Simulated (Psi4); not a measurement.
# MoO3 (molybdenum trioxide): wB97X/def2-SVPD (core potential)

Aim: the vertical singlet–triplet gap of MoO3 (molybdenum trioxide) at wB97X/def2-SVPD (core potential), from 2 runs. Input form: a Python script.

Program for the calculation: Psi4 1.11.

**1. The system as given**

The species is MoO3 (4 atoms), meant as a singlet with charge 0. As SMILES, `[O]=[Mo](=[O])=[O]`. The shape is that of a PBE0-D4/def2-TZVP optimisation.

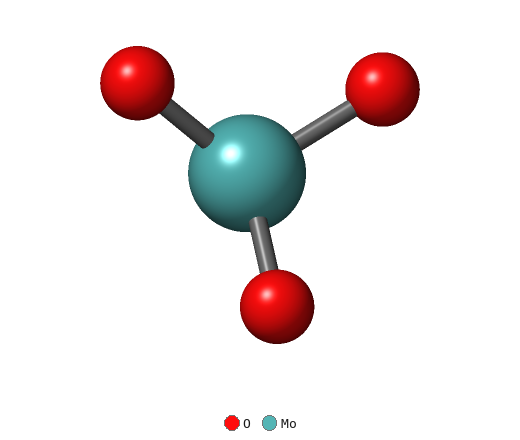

Viewed from a chosen angle; oxygen red, molybdenum teal.

**2. The energy at wB97X/def2-SVPD (core potential)**

File moo3.xyz:

```xyz
4
MoO3
O     -0.968000    -0.149800     1.262500
Mo    -0.138100    -0.336500    -0.200300
O      1.507000    -0.607600     0.088800
O     -0.345200     1.033600    -1.171400
```

File run.py:

```python
import psi4

psi4.set_memory('1600 MB')
psi4.set_num_threads(1)
psi4.set_output_file('moo3.out', False)

with open('moo3.xyz') as f:
    atoms = ''.join(f.readlines()[2:])
molecule = psi4.geometry('0 1\n' + atoms + 'symmetry c1\nno_reorient\nno_com')

psi4.set_options({
    'basis': 'def2-SVPD',
    'reference': 'rks',
    'puream': True,
    'e_convergence': 1e-09,
    'd_convergence': 1e-08,
    'scf_type': 'pk',
    'dft_radial_points': 99,
    'dft_spherical_points': 590,
})

energy_value = psi4.energy("wb97x")
print(f'wb97x energy: {energy_value:.10f} Eh')
for k, v in sorted(psi4.core.scalar_variables().items()):
    print(f'{k:45s} {v:18.10f}')
```

On the command line:

```bash
$ python run.py
```

moo3.out:

```text
[...]
    !!!  WARNING: ECP capability is in beta. Please check occupations closely.  !!!
[...]
  Running in c1 symmetry.
[...]
  Nuclear repulsion =  141.662163783728431
[...]
  Multiplicity = 1
[...]
  Nalpha       = 19
  Nbeta        = 19
[...]
    Number of basis functions: 103
[...]
   @RKS iter   1:  -292.48474117351680    4.74393e-02   1.58372e-02 DIIS/ADIIS
[...]
   @RKS iter  17:  -293.67594793863577   -3.97904e-12   8.70376e-09 DIIS
[...]
    Orbital Energies [Eh]
    ---------------------
    Doubly Occupied:
       1A    -19.241703     2A    -19.241686     3A    -19.241663
       4A     -2.838689     5A     -1.847663     6A     -1.847650
       7A     -1.835302     8A     -1.053792     9A     -1.035342
      10A     -1.035325    11A     -0.566206    12A     -0.566199
      13A     -0.535986    14A     -0.535965    15A     -0.532889
      16A     -0.446561    17A     -0.432813    18A     -0.432809
      19A     -0.426583
[...]
  @RKS Final Energy:  -293.67594793863577
   => Energetics <=
    Nuclear Repulsion Energy =            141.6621637837284311
    One-Electron Energy =                -707.9031973093352690
    Two-Electron Energy =                 295.9433382798797538
    DFT Exchange-Correlation Energy =     -23.3782526929087560
    Empirical Dispersion Energy =           0.0000000000000000
    VV10 Nonlocal Energy =                  0.0000000000000000
    Total Energy =                       -293.6759479386357725
[...]
 Multipole Moments:
 ------------------------------------------------------------------------------------
     Multipole            Electronic (a.u.)      Nuclear  (a.u.)        Total (a.u.)
 ------------------------------------------------------------------------------------
 L = 1.  Multiply by 2.5417464519 to convert [e a0] to [Debye]
 Dipole X            :         -0.0249797           -0.7237651           -0.7487449
 Dipole Y            :          3.1441682           -4.7269609           -1.5827927
 Dipole Z            :          1.6180513           -2.5794762           -0.9614249
 Magnitude           :                                                    1.9975459
[...]
```

The script printed:

```text
wb97x energy: -293.6759479386 Eh
CURRENT ENERGY                                   -293.6759479386
CURRENT REFERENCE ENERGY                         -293.6759479386
DD SOLVATION ENERGY                                 0.0000000000
DFT FUNCTIONAL TOTAL ENERGY                      -293.6759479386
DFT TOTAL ENERGY                                 -293.6759479386
DFT VV10 ENERGY                                     0.0000000000
DFT XC ENERGY                                     -23.3782526929
GRID ELECTRONS ALPHA                               19.0000001280
GRID ELECTRONS BETA                                19.0000001280
GRID ELECTRONS TOTAL                               38.0000002561
NUCLEAR REPULSION ENERGY                          141.6621637837
ONE-ELECTRON ENERGY                              -707.9031973093
PCM POLARIZATION ENERGY                             0.0000000000
PE ENERGY                                           0.0000000000
SCF ITERATION ENERGY                             -293.6759479386
SCF ITERATIONS                                     17.0000000000
SCF TOTAL ENERGY                                 -293.6759479386
TWO-ELECTRON ENERGY                               295.9433382799
XC GRID RADIAL POINTS                              99.0000000000
XC GRID SPHERICAL POINTS                          590.0000000000
XC GRID TOTAL POINTS                           225733.0000000000
```

Wall time 29 s (1 thread of Intel Xeon Platinum 8259CL at 2.50GHz (Skylake/Cascade Lake), shared host); peak memory 0.74 GiB.

**3. The triplet: energy and gradient at U-wB97X/def2-SVPD (core potential)**

moo3.xyz is that of step 2.

File moo3.py:

```python
import psi4

psi4.set_memory(1600000000)
psi4.set_num_threads(1)
psi4.set_output_file('psi4.out', False)

with open('moo3.xyz') as f:
    atoms = ''.join(f.readlines()[2:])
mol = psi4.geometry('0 3\n' + atoms + 'symmetry c1\nno_reorient\nno_com')

psi4.set_options({
    'basis': 'def2-SVPD',
    'reference': 'uks',
    'puream': True,
    'e_convergence': 1e-09,
    'd_convergence': 1e-08,
    'scf_type': 'pk',
    'dft_radial_points': 99,
    'dft_spherical_points': 590,
    'maxiter': 100,
})

E = psi4.gradient("wb97x")
print('gradient / Eh bohr^-1')
print(E.np.round(6))
```

On the command line:

```bash
$ python moo3.py
```

psi4.out:

```text
[...]
    !!!  WARNING: ECP capability is in beta. Please check occupations closely.  !!!
[...]
  Running in c1 symmetry.
[...]
  Nuclear repulsion =  141.662163783728431
[...]
  Multiplicity = 3
[...]
  Nalpha       = 20
  Nbeta        = 18
[...]
    Number of basis functions: 103
[...]
   @UKS iter   1:  -292.79372580399831   -2.61545e-01   1.26926e-02 DIIS/ADIIS
[...]
   @UKS iter  42:  -293.59048396445718   -8.69704e-12   7.48055e-09 DIIS
[...]
   @S^2 Observed:                2.047440546E+00
[...]
    Orbital Energies [Eh]
    ---------------------
    Alpha Occupied:
       1A    -19.305784     2A    -19.305592     3A    -19.234552
       4A     -2.824004     5A     -1.844275     6A     -1.836056
       7A     -1.816020     8A     -1.118882     9A     -1.103472
      10A     -1.031567    11A     -0.629636    12A     -0.596961
      13A     -0.570356    14A     -0.563434    15A     -0.551318
      16A     -0.538631    17A     -0.474147    18A     -0.464801
      19A     -0.446331    20A     -0.344227
    Alpha Virtual:
      21A     -0.015219    22A     -0.007266    23A      0.037004
      24A      0.067377    25A      0.076708    26A      0.084656
[...]
  @UKS Final Energy:  -293.59048396445718
   => Energetics <=
    Nuclear Repulsion Energy =            141.6621637837284311
    One-Electron Energy =                -707.2063733296361079
    Two-Electron Energy =                 295.3154306440341657
    DFT Exchange-Correlation Energy =     -23.3617050625836100
    Empirical Dispersion Energy =           0.0000000000000000
    VV10 Nonlocal Energy =                  0.0000000000000000
    Total Energy =                       -293.5904839644571780
[...]
 Multipole Moments:
 ------------------------------------------------------------------------------------
     Multipole            Electronic (a.u.)      Nuclear  (a.u.)        Total (a.u.)
 ------------------------------------------------------------------------------------
 L = 1.  Multiply by 2.5417464519 to convert [e a0] to [Debye]
 Dipole X            :          0.7170861           -0.7237651           -0.0066790
 Dipole Y            :          4.0508258           -4.7269609           -0.6761352
 Dipole Z            :          1.7117031           -2.5794762           -0.8677730
 Magnitude           :                                                    1.1001061
[...]
  -Total Gradient:
     Atom            X                  Y                   Z
    ------   -----------------  -----------------  -----------------
       1       -0.003027507831     0.005571901019     0.011633129739
       2        0.066215468650     0.037759775997    -0.047590152790
       3       -0.067941969054     0.011498883773    -0.006479127466
       4        0.005472783615    -0.053286742266     0.043320328511
[...]
```

On the terminal:

```text
gradient / Eh bohr^-1
[[-0.003028  0.005572  0.011633]
 [ 0.066215  0.03776  -0.04759 ]
 [-0.067942  0.011499 -0.006479]
 [ 0.005473 -0.053287  0.04332 ]]
```

Run time: 1.8 min. Hardware: 1 thread of Intel Xeon Platinum 8259CL at 2.50GHz (Skylake/Cascade Lake), shared host; peak memory 0.74 GiB.

**4. Summary of results**

Level: wB97X/def2-SVPD (core potential).

| quantity | value |
| --- | --- |
| singlet: total energy | -293.67595 Eh |
| singlet: dipole moment | 5.08 D |
| singlet: HOMO energy | -11.61 eV |
| singlet: LUMO energy | -2.64 eV |
| singlet: HOMO–LUMO gap | 8.97 eV |
| triplet: total energy | -293.59048 Eh |
| triplet: dipole moment | 2.80 D |
| triplet: HOMO energy (highest over α and β) | -9.37 eV |
| triplet: LUMO energy (lowest over α and β) | -4.98 eV |
| triplet: ⟨S²⟩ | 2.047 |
| triplet: largest force on an atom | 4.621 eV/Å |
| vertical energy of the triplet above the singlet | 2.326 eV |

What this shows: At this shape the triplet lies 2.33 eV (224 kJ/mol) above the singlet.
